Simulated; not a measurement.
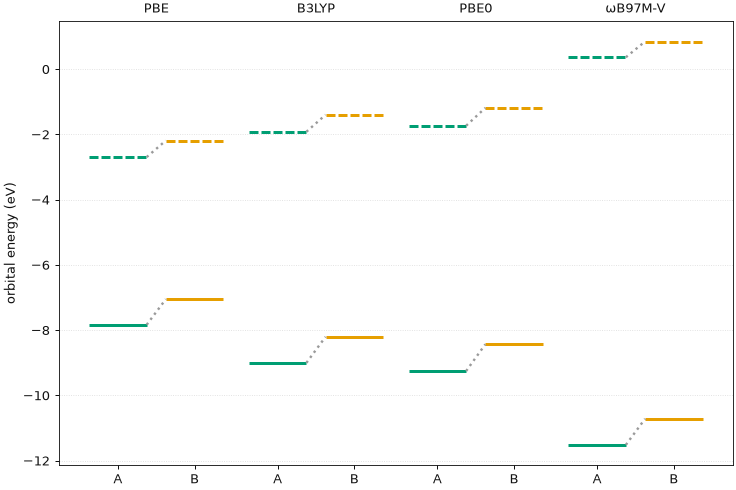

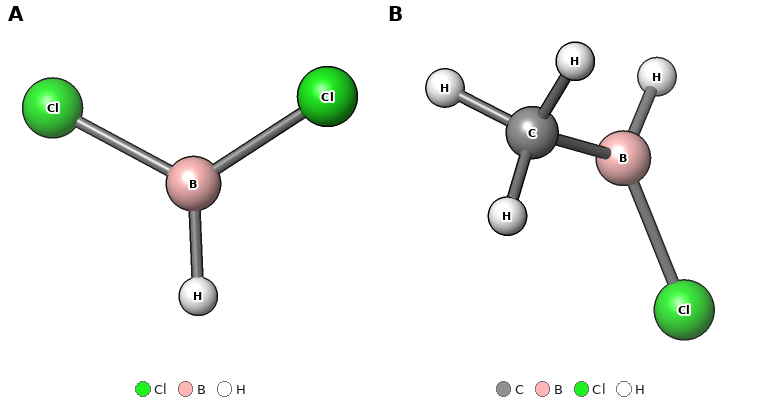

One change: A, BHCl₂ (SMILES ClBCl), becomes B, CH₄BCl (SMILES CBCl). Cl on B is replaced by CH₃. HOMO (solid) and LUMO (dashed) computed in def2-TZVPP at PBE0-D4/def2-TZVP geometries, both minima by their frequencies, gas phase. Empty levels above zero depend strongly on the basis.

### What does the change do to HOMO and LUMO?

PBE: the HOMO rises by 0.79 eV, the LUMO rises by 0.51 eV, and the separation goes from 5.14 to 4.86 eV. B3LYP: the HOMO rises by 0.80 eV, the LUMO rises by 0.52 eV, and the separation goes from 7.08 to 6.81 eV. PBE0: the HOMO rises by 0.82 eV, the LUMO rises by 0.55 eV, and the separation goes from 7.52 to 7.25 eV. ωB97M-V: the HOMO rises by 0.80 eV, the LUMO rises by 0.48 eV, and the separation goes from 11.88 to 11.57 eV.

### Do the functionals agree on the effect?

They agree on the direction for both levels; the HOMO shift lies between 0.79 and 0.82 eV and the LUMO shift between 0.48 and 0.55 eV, while the separations themselves differ by up to 6.7 eV between functionals.
